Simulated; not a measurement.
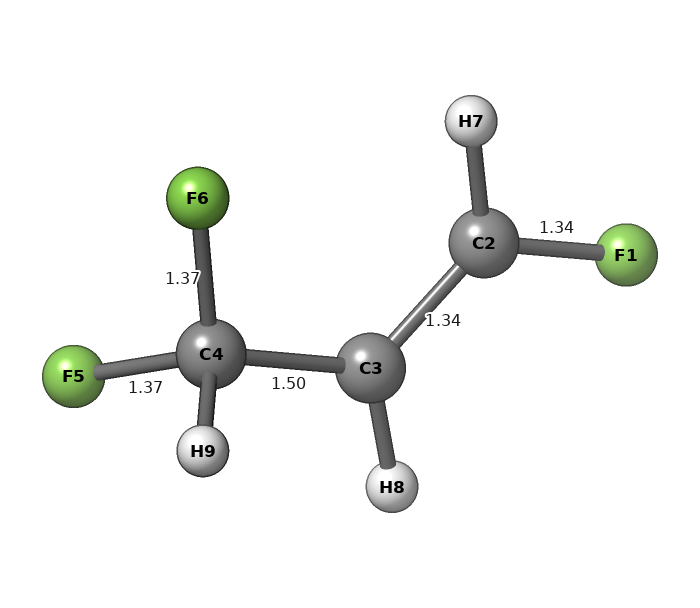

Bond lengths are marked in Å; every bond is drawn as one stick. The computed structure is the end point of a PBE-D4/def2-SVP optimisation. No frequency run is at hand to confirm it as a minimum.

Q: Which of the marked bonds are single, double, triple or aromatic?

A: F1–C2 single; C2–C3 double; C3–C4 single; C4–F5 single; C4–F6 single.

Q: Give the structure as SMILES.

A: F/C=C/C(F)F

The run behind this (9 atoms in its input) took 6 s on 4 threads of Arm Neoverse V2. The host was shared, so the time is rough. The program was a development build.
